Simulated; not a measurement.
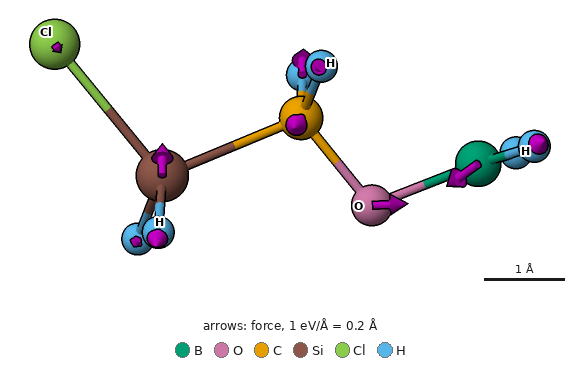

Starting geometry of CH6BClOSi (coarse preliminary run) with the computed forces as purple arrows. A ball-and-stick model, seen face on.

The start comes from a force field.

All numbers below come from RKS PBE-D4/def2-SVP. Settings: force threshold 0.03 eV/Å; at most 200 steps.

What follows when this structure is relaxed?

It isn't relaxed: the largest force vector, on the C atom, is 3.81 eV/Å. The final displacements have little in common with the starting forces (cosine between the two patterns 0.07). The largest move after the best rigid fit is that of an H atom, 1.32 Å. Largest moves by element: H 1.32 Å, O 0.89 Å, Cl 0.67 Å, C 0.40 Å, B 0.22 Å, Si 0.17 Å. Some distances before and after: H–Si 1.406 → 1.501 Å, B–O 1.439 → 1.353 Å, B–H 1.151 → 1.223 Å, C–H 1.043 → 1.111 Å. Bond angles that change, for instance: B–O–C 107.7° → 122.9°, H–B–H 116.3° → 123.7°, O–B–H 125.5° → 120.1°. Among other motions, groups turn about B–O by about 90°, C–O by about 65°. After 18 accepted moves (20 points after the start) the energy has fallen by 29.1 kcal/mol. Largest force component: 3.3 eV/Å at the start, 0.011 eV/Å at the end. The line search rejected the trial steps at points 13, 19 of the run, counted from 0.

Run time: the run behind this (11 atoms in its input) took 24 s of wall time on 4 threads of Arm Neoverse V2. Launch command: `dft run in.yaml --threads 4 --pin off --events-out ev --progress --plain --max-ram 10444MiB`. The host was shared, so the time is rough. The program was a development build.
